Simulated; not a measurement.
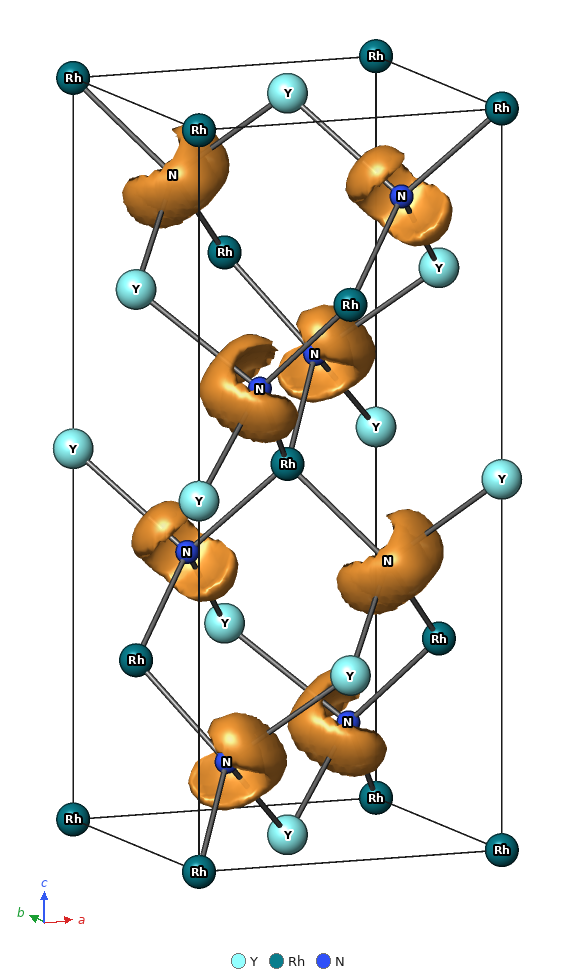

*YRhN₂. Isosurface of the ELF at 0.8 (orange), seen slightly off an axis. Core shells and regions of very low density are left out. Sticks mark near contacts.*

Space group I-42d; a cell that goes back to a database of computed crystals (as listed there, or changed since), not necessarily the ambient phase; started from the GaCuS2-122 prototype, which need not be the ambient phase; computed without spin polarisation.

These are results of an electronic-structure code, DFT, PBEsol, plane waves, PAW, not measurements.

Q: Identify the bonds, lone pairs and shells in this picture.

A: The ELF exceeds this value in eight regions wrapped around N (the valence shell of each), counted in one cell of 16 atoms. Any copies at cell faces, edges or corners count once. Along the contacts the grid gives the following. Rh–N (1.98 Å): the ELF peaks at about 0.80 in the valence shell of N, 0.6 Å from its nucleus, and is about 0.30 at the midpoint. Y–N (2.25 Å): the ELF peaks at about 0.85 in the valence shell of N, 0.6 Å from its nucleus, and drops to about 0.20 between the two atoms; a closed-shell, largely ionic contact.

Run time: the PBEsol relaxation behind this (8 atoms in its input) took 48 s of wall time on 4 threads of Arm Neoverse V2, with a peak memory of 0.52 GiB. The command was `dft run input.yaml --threads 4 --pin off --max-ram 4608MiB --backend cpu --events-out ev --progress --plain --runs-dir out`. The host was shared, so the time is rough. The program was a development build.
